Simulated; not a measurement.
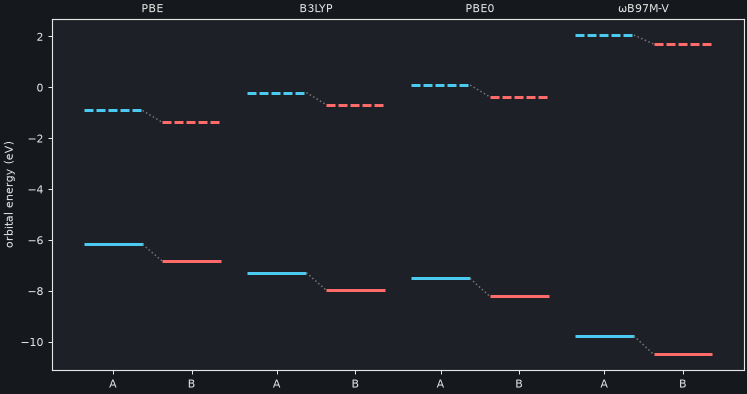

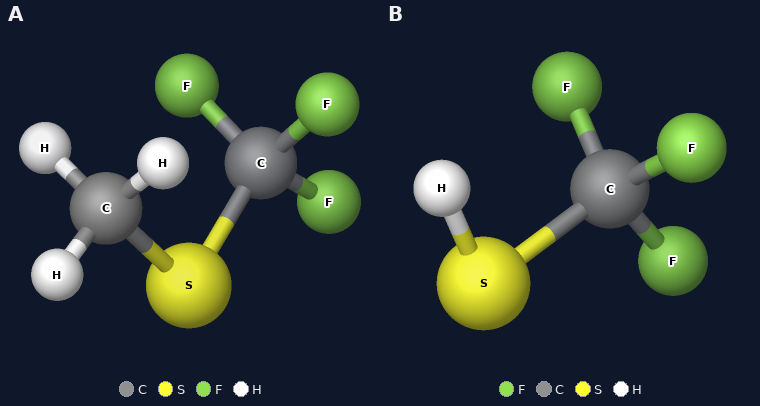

One change: A, C₂H₃F₃S (SMILES CSC(F)(F)F), becomes B, CHF₃S (SMILES FC(F)(F)S). CH₃ on S is replaced by H. HOMO (solid) and LUMO (dashed) computed in def2-TZVPP at PBE0-D4/def2-TZVP geometries, both minima by their frequencies, gas phase. Empty levels above zero depend strongly on the basis.

Q: What does the change do to HOMO and LUMO?

A: PBE: the HOMO falls by 0.66 eV, the LUMO falls by 0.47 eV, and the separation goes from 5.26 to 5.45 eV. B3LYP: the HOMO falls by 0.68 eV, the LUMO falls by 0.47 eV, and the separation goes from 7.08 to 7.29 eV. PBE0: the HOMO falls by 0.70 eV, the LUMO falls by 0.46 eV, and the separation goes from 7.60 to 7.84 eV. ωB97M-V: the HOMO falls by 0.72 eV, the LUMO falls by 0.35 eV, and the separation goes from 11.83 to 12.20 eV.

Q: Do the functionals agree on the effect?

A: They agree on the direction for both levels; the HOMO shift lies between −0.72 and −0.66 eV and the LUMO shift between −0.47 and −0.35 eV, while the separations themselves differ by up to 6.7 eV between functionals.
